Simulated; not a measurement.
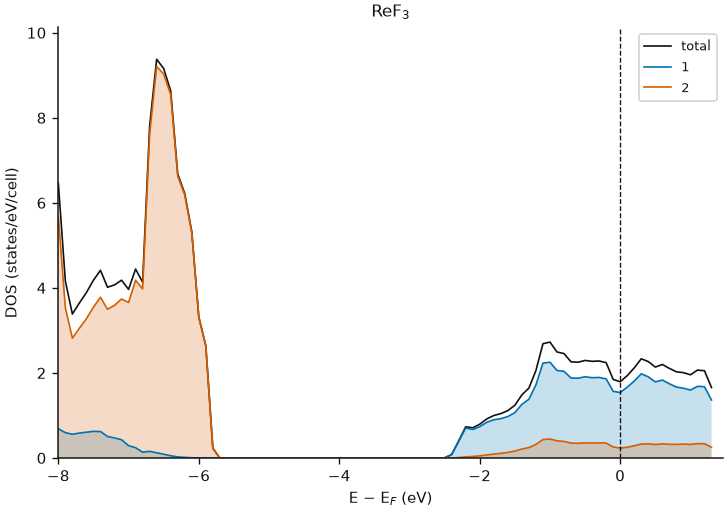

Density of states. Energies are counted from the Fermi level. The partial curves are projected on Löwdin-orthogonalised atomic shells.

The material is ReF3, space group Pm-3m (No. 221), 4 atoms in the cell, ReO3 type.

DFT PBE, spin-orbit coupling, plane waves, PAW, 10×10×10 k mesh, 420 eV cutoff, Gaussian smearing of 0.05 eV.

### The numbered curves are projections. Which is which? The candidates: F, Re.

1 is Re; 2 is F.

### What is the density of states at the Fermi level?

It is a metal. The density of states at the Fermi level is about 2 per eV and cell (mean within 0.25 eV), or 0.5 per atom.

The run is magnetic, with a net spin moment of 1.9 μB a cell, so time reversal doesn't pair the spinor levels. The structure was built from a prototype or by substitution, so it need not be a known phase.

Time and hardware: the PBE single point with spin-orbit coupling behind this (4 atoms in its input) needed 96 s (wall time) on 2 threads of Arm Neoverse V2, with a peak memory of 0.85 GiB. The host was shared with other jobs. The program was a development build.
